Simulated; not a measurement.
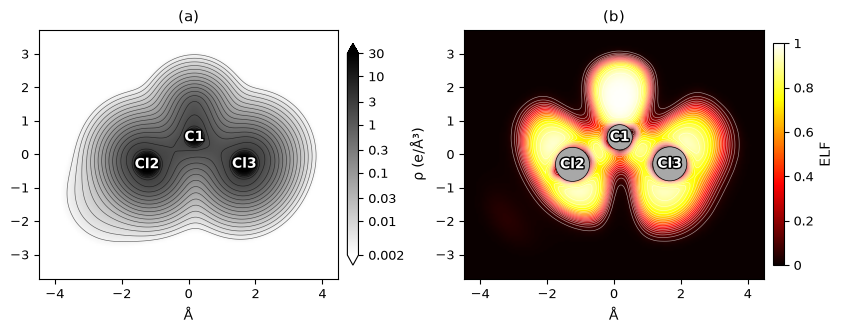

Figure. CHCl₃. (a) total electron density; (b) electron localisation function on the plane of atoms Cl2, C1 and Cl3. Grey discs cover the atomic cores in the ELF map.

Geometry: r2SCAN-D4/def2-SVP.

Method: isolated molecule in a Gaussian basis; Kohn-Sham density functional theory, functional PBE0.

Input file:

```
crystal:
  periodic: [false, false, false]
  atoms:
    - {symbol: C, position_ang: [0.556710, -0.810259, -0.848748]}
    - {symbol: Cl, position_ang: [0.338351, 0.797437, -0.967612]}
    - {symbol: Cl, position_ang: [-0.594275, -1.828745, -0.134178]}
    - {symbol: Cl, position_ang: [0.774522, 2.414333, 0.867650]}
    - {symbol: H, position_ang: [1.572453, -1.210015, -0.933632]}
basis:
  gaussian: {orbitals: def2-TZVPD}
hamiltonian: {xc: {name: PBE0}}
output: {forces: true, orbitals: {seedname: orbitals}}
```

Launched as:

```sh
dft run input.yaml --threads 1 --pin off --max-ram 2610MiB --events-out events.jsonl --progress --plain --runs-dir runs
```

Q: What does the map show?

A: The section cuts through C and Cl sites. C–Cl (1.63 Å): ρ is about 1.8 e/Å³ halfway; the ELF peaks at about 0.85 between the atoms; localised, covalent bonding. C–Cl (1.69 Å): the density is about 1.6 e/Å³ at the midpoint; the ELF peaks at about 0.90 between the atoms (a covalent bond). The ELF also peaks beside Cl2 and Cl3, away from the bonds: lone-pair regions.

Cost: the run behind this (5 atoms in its input) needed 8.7 s (wall time) on one thread of Arm Neoverse V2. The host was shared with other jobs. The program was a development build.
